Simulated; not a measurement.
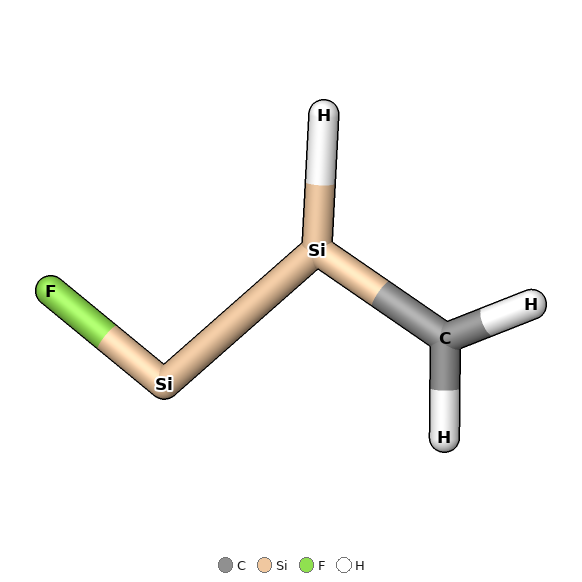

Every bond is drawn as one stick, whatever its order.

Computed geometry: PBE0-D4/def2-TZVP optimisation. No frequency run is at hand to confirm it as a minimum.

Identify the structure.

The molecule is CH₃FSi₂. This geometry has Cs symmetry. All atoms lie on one plane. Coordination: 1 C trigonal planar; 1 Si trigonal planar; 1 Si bent.

More results for the same structure follow; atom numbers are the same in all pictures, views and colours differ.

### Geometry

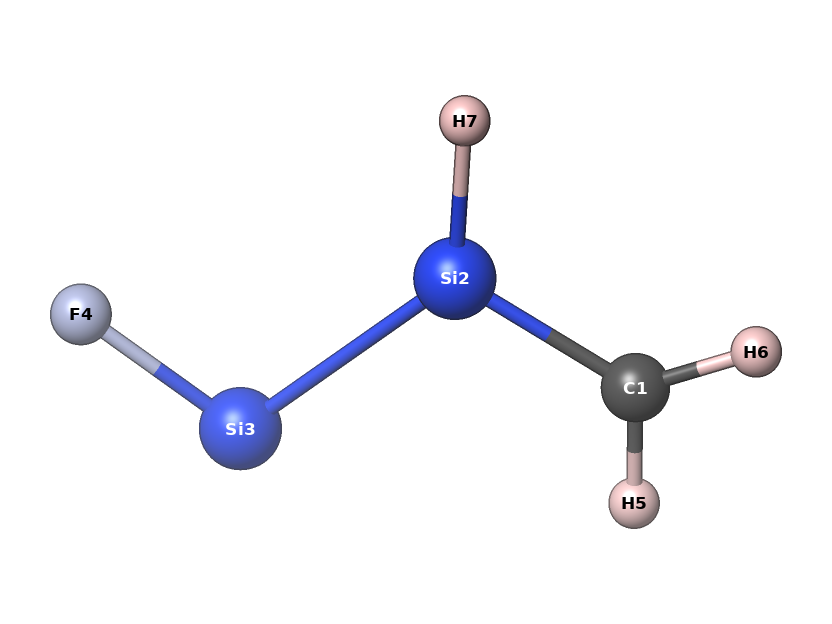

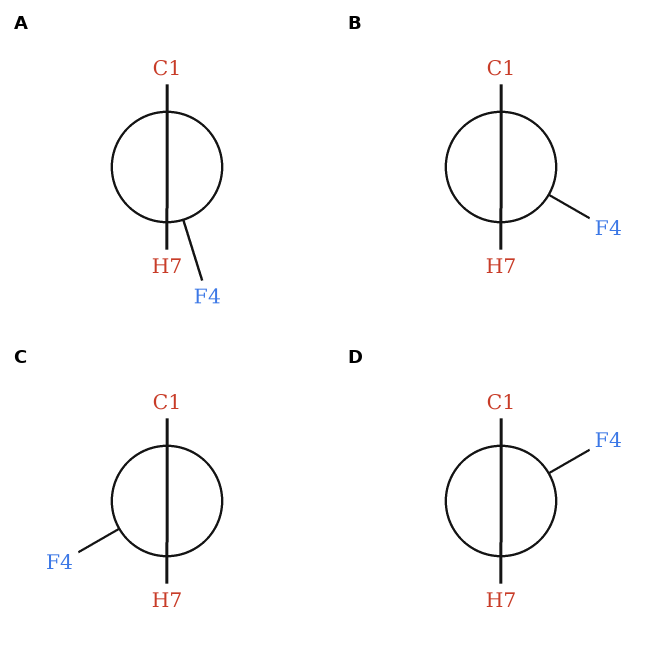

Distant atoms are faded towards the background colour. Bonds that would overlap in a projection are set slightly apart. No frequency run is at hand to confirm it as a minimum.

Which Newman projection shows the view along Si2–Si3, with Si2 in front?

Answer. A. The torsion angle C1–Si2–Si3–F4 is 180°, antiperiplanar (anti).

### Electronic properties

No frequency run is at hand to confirm it as a minimum. Method: RKS PBE0-D4/def2-TZVPP.

What is the dispersion correction?

Answer. −13.9 kJ/mol.

Give the HOMO energy (Kohn–Sham orbital) at this level.

Answer. −6.62 eV.

Estimate the LUMO energy (Kohn–Sham orbital).

Answer. −3.09 eV.

### Charges

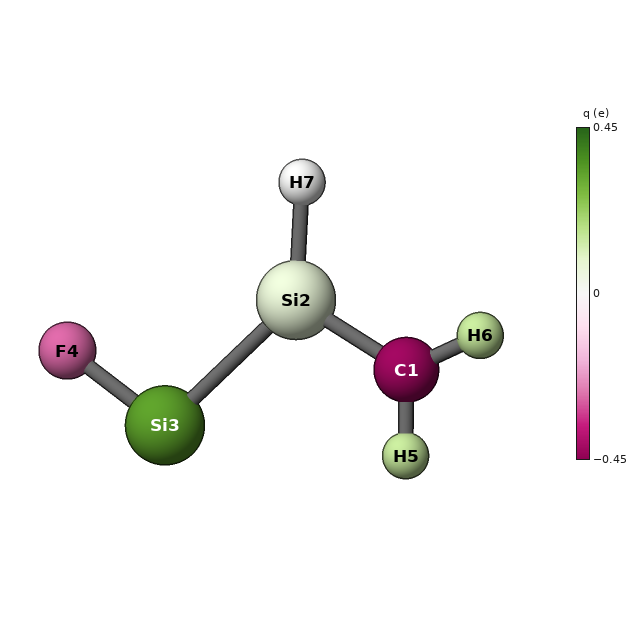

Atoms are coloured by their Mulliken charges. No frequency run is at hand to confirm it as a minimum. Method: RKS PBE0-D4/def2-TZVP.

Which atom carries the highest charge (most positive or least negative)?

Answer. Si3 (0.33 e).

And the lowest?

Answer. C1 (−0.42 e).

Give the Mulliken charges atom by atom.

```tsv
atom	value (e)
C1	−0.42
Si2	0.07
Si3	0.33
F4	−0.28
H5	0.15
H6	0.15
H7	0.00
```

### Dipole moment

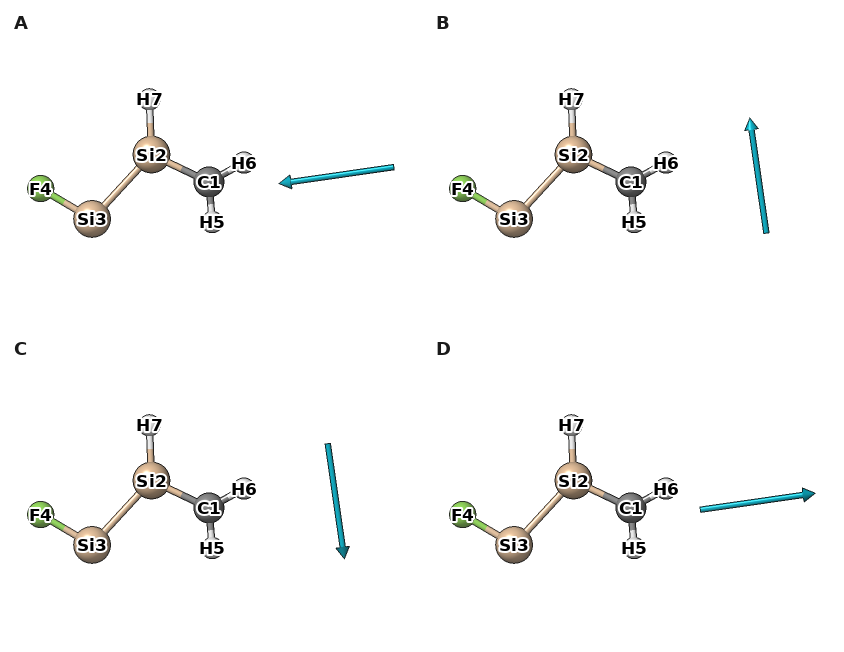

The same molecule four times, each with an arrow. No frequency run is at hand to confirm it as a minimum. Level of theory: RKS PBE0-D4/def2-TZVP.

Which arrow points along the dipole moment, from the negative to the positive end?

Answer. D. The dipole moment is 0.65 D; it points from the side of F4 to the side of H6 (the outermost atoms at the two ends).

Mulliken values depend strongly on the basis set and can even reverse the polarity of a bond.

Wall time of the runs with 7 atoms in the input: PBE0-D4/def2-TZVPP, 1.9 s; PBE0-D4/def2-TZVP, 19 s. They ran on 2 threads of Intel Xeon Platinum 8488C. Launch command: `dft run in.yaml --threads 2 --pin off --events-out ev --progress --plain --max-ram 4352MiB`. Each time covers all that its run computed. The hosts were shared, and the program was a development build.
